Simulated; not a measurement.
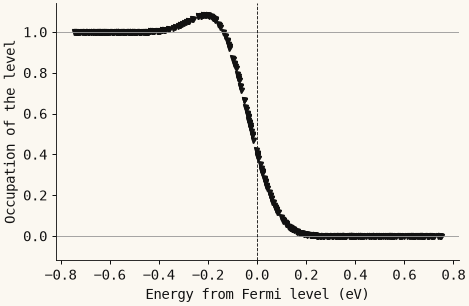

Occupations of the one-electron levels of the k mesh against their energy, from a run on VAu, space group R-3m, 2 atoms in the cell, with the program.

> Which smearing scheme was used (Fermi-Dirac, Gaussian, Methfessel-Paxton or cold), and about what width?

cold (Marzari-Vanderbilt) smearing with a width of 0.15 eV. The occupations overshoot 1 below the Fermi level (up to 1.08) but never turn negative, and they are not symmetric about it.

Timing: the run behind this (2 atoms in its input) needed 24 s on 4 threads of Arm Neoverse N1, with a peak memory of 0.63 GiB. The host was shared, and the program was a development build.
